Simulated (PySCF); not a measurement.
C3H8BNO2: NMR shielding calculation

System: C3H8BNO2.
Method: GIAO PBE0/pcSseg-1 NMR shielding, non-relativistic, IEF-PCM dichloromethane (PySCF 2.14.0).

The geometry comes from this level: GFN2-xTB. It belongs to a series of runs on one base structure; here: solvent dichloromethane; PBE0/pcSseg-1. Figures and captions count atoms from 1; the log counts them from 0 in places.

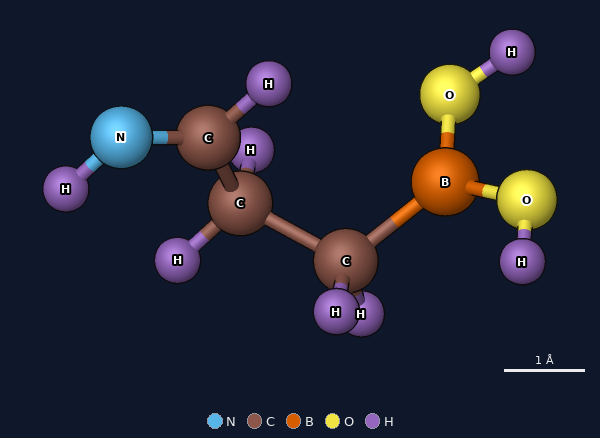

The structure as given in the input (ball-and-stick view, seen on its broad side). Bond lengths as drawn: B–C 1.61 Å, B–O 1.35 to 1.36 Å, C–C 1.50 to 1.54 Å, C–H 1.09 Å, C–N 1.25 Å, H–N 1.02 Å and H–O 0.96 Å.

## Input
```
{"job": {"kind": "nmr", "xc": "PBE0", "basis": "pcSseg-1", "solvent": "dichloromethane", "pop": false}, "charge": 0, "multiplicity": 1}
N     -2.720850     0.081334     0.808535
C     -1.610283     0.299603     0.269131
C     -0.884927    -0.527850    -0.745582
C      0.553482    -0.817207    -0.289265
B      1.475139     0.494527    -0.202051
O      2.435719     0.672844     0.745402
O      1.319786     1.460000    -1.128827
H     -3.181693    -0.776502     0.500372
H     -1.091731     1.204343     0.576726
H     -0.842519     0.041425    -1.677227
H     -1.428935    -1.460018    -0.926488
H      1.002488    -1.506716    -1.008815
H      0.520599    -1.346008     0.667322
H      2.531784    -0.013355     1.402725
H      1.917528     2.201571    -1.025180
```

The first line tells a small driver script what to run in PySCF; the rest is the geometry in Å.

Run as:
```bash
OMP_NUM_THREADS=1 python <driver script> task.json out
```

## The program's output
```
coarse grid: 12544 points
cycle   1  E = -348.6530365789  dE =  8.924e-01  |g| = 8.945e-01  |ddm| = 3.312e+00
cycle   2  E = -348.5399962236  dE =  1.130e-01  |g| = 1.209e+00  |ddm| = 1.402e+00
cycle   3  E = -348.7990581285  dE = -2.591e-01  |g| = 1.039e-01  |ddm| = 8.310e-01
cycle   4  E = -348.8011040092  dE = -2.046e-03  |g| = 4.878e-02  |ddm| = 1.033e-01
cycle   5  E = -348.8016044708  dE = -5.005e-04  |g| = 1.463e-02  |ddm| = 4.006e-02
cycle   6  E = -348.8016456904  dE = -4.122e-05  |g| = 3.363e-03  |ddm| = 1.157e-02
cycle   7  E = -348.8016479846  dE = -2.294e-06  |g| = 6.737e-04  |ddm| = 2.522e-03
final grid: 121216 points
cycle   8  E = -348.8587865961  dE = -4.284e-05  |g| = 9.620e-03  |ddm| = 2.374e-02
cycle   9  E = -348.8587753696  dE =  1.123e-05  |g| = 1.247e-02  |ddm| = 1.528e-02
cycle  10  E = -348.8588060312  dE = -3.066e-05  |g| = 9.591e-04  |ddm| = 8.269e-03
cycle  11  E = -348.8588062129  dE = -1.816e-07  |g| = 1.750e-04  |ddm| = 7.802e-04
cycle  12  E = -348.8588062180  dE = -5.188e-09  |g| = 8.068e-05  |ddm| = 1.739e-04
cycle  13  E = -348.8588062193  dE = -1.221e-09  |g| = 2.607e-05  |ddm| = 6.564e-05
cycle  14  E = -348.8588062194  dE = -1.265e-10  |g| = 6.169e-06  |ddm| = 1.932e-05
```

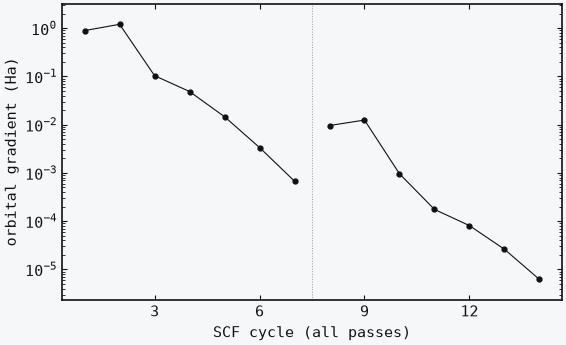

Convergence of the self-consistent field: orbital gradient against the SCF cycle. The dotted line marks the change from a coarse to the final integration grid. The first 7 cycles use a coarse grid, the final grid takes over at cycle 8, and the field converges after 14 cycles in all.

```
converged SCF energy = -348.8588062194

GIAO shielding tensors (ppm)
atom      isotropic    diamagn.    paramagn.     s11        s22        s33       span
  0 N      -68.835     322.475    -391.311   -357.853    -74.889    226.235    584.088
  1 C        2.574     253.703    -251.129   -118.408      6.824    119.305    237.712
  2 C      145.300     250.042    -104.742    129.138    138.033    168.731     39.593
  3 C      172.435     255.422     -82.987    164.802    169.483    183.022     18.221
  4 B       70.536     193.311    -122.774     51.524     67.113     92.971     41.447
  5 O      204.007     387.258    -183.251     81.512    259.733    270.775    189.263
  6 O      222.643     388.835    -166.192    117.526    259.276    291.126    173.600
  7 H       21.405      32.852     -11.447     13.407     24.729     26.079     12.672
  8 H       23.951      31.699      -7.748     21.093     21.851     28.909      7.817
  9 H       28.967      31.137      -2.171     25.348     28.886     32.666      7.318
 10 H       29.678      31.989      -2.311     25.807     28.773     34.454      8.648
 11 H       30.496      31.152      -0.656     26.271     28.568     36.649     10.378
 12 H       31.073      33.942      -2.868     26.493     30.532     36.195      9.702
 13 H       26.677      31.795      -5.118     20.749     23.535     35.747     14.998
 14 H       26.916      29.212      -2.296     21.035     22.231     37.483     16.449
```

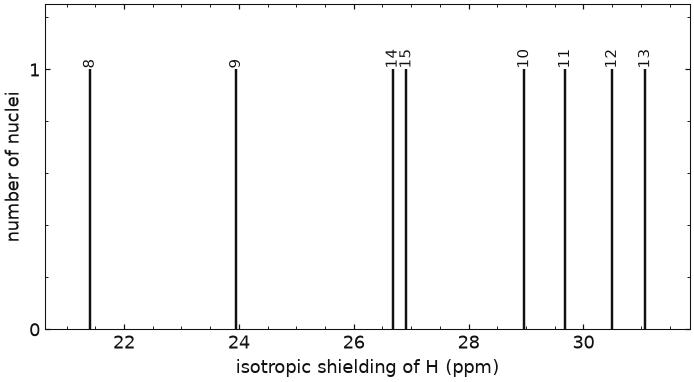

Isotropic shieldings of the hydrogen nuclei in this fixed geometry, labelled by atom number; shielding grows to the right, so chemical shift grows to the left. The least shielded is H8 (21.4 ppm), the most shielded H13 (31.1 ppm).

## Results in brief

| quantity | value |
| --- | --- |
| outcome | converged |
| total energy | −348.858806 hartree |
| HOMO | −7.37 eV |
| LUMO | 0.13 eV |
| dipole moment | 3.51 D |
| isotropic shielding, N | −68.8 ppm |
| isotropic shielding, C | 2.6 to 172.4 ppm |
| isotropic shielding, B | 70.5 ppm |
| isotropic shielding, O | 204.0 to 222.6 ppm |
| isotropic shielding, H | 21.4 to 31.1 ppm |
| hardware | 1 CPU thread, shared host |
| wall time | 27 s |
| peak memory | 0.89 GiB |

## Remarks

Settings chosen away from the usual ones: solvent dichloromethane; PBE0/pcSseg-1.

Hardware: one thread of Intel Xeon at 2.7 GHz. The machine was shared with other jobs.
